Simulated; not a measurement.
```yaml
atoms:
  - { symbol: Ti, position_ang: [0.8233, -0.4158, 0.1823] }
  - { symbol: O, position_ang: [1.1749, -0.1455, 1.9451] }
  - { symbol: H, position_ang: [2.0704, 0.0095, 2.2946] }
  - { symbol: O, position_ang: [2.3037, -1.0242, -0.6748] }
  - { symbol: H, position_ang: [2.4446, -1.9445, -0.9578] }
  - { symbol: O, position_ang: [0.3590, 1.1752, -0.5139] }
  - { symbol: C, position_ang: [0.0348, 2.4735, -0.1099] }
  - { symbol: H, position_ang: [0.1836, 2.6090, 0.9870] }
  - { symbol: H, position_ang: [-1.0285, 2.7090, -0.3441] }
  - { symbol: H, position_ang: [0.6677, 3.2207, -0.6413] }
  - { symbol: O, position_ang: [-0.5424, -1.5695, 0.0341] }
  - { symbol: C, position_ang: [-1.8428, -1.7342, -0.4478] }
  - { symbol: H, position_ang: [-2.5564, -1.9089, 0.3898] }
  - { symbol: H, position_ang: [-1.9020, -2.6147, -1.1277] }
  - { symbol: H, position_ang: [-2.1899, -0.8396, -1.0157] }
```

Geometry: PBE-D4/def2-SVP.

Level of theory: RKS PBE0-D4/def2-TZVP.

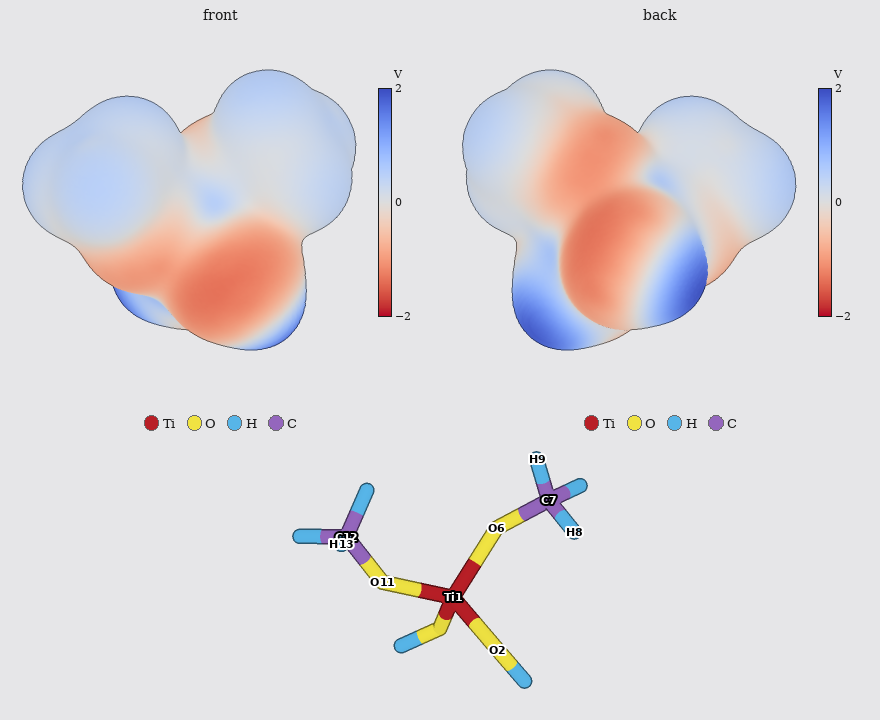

C2H8O4Ti. The electrostatic potential painted on the density surface at 0.001 e/bohr³, seen from the front and from behind; the colour scale runs from red (negative) to blue (positive). The bare structure is drawn below in the same view.

Where is the surface potential most negative and most positive?

The most negative region (about −1.3 V) lies over O2 and O4, the most positive (about +1.8 V) over H3 and H5.

Run time: the PBE0-D4/def2-TZVP single point behind this (15 atoms in its input) took 1.8 s on one NVIDIA H100 GPU, with 2 threads of AMD EPYC 7R13. Launch command: `dft run in.yaml --threads 2 --pin off --events-out ev --progress --plain --max-ram 31744MiB --backend cuda --devices 0, --max-vram 18GiB`. The host and GPU were shared with other jobs. The program was a development build.
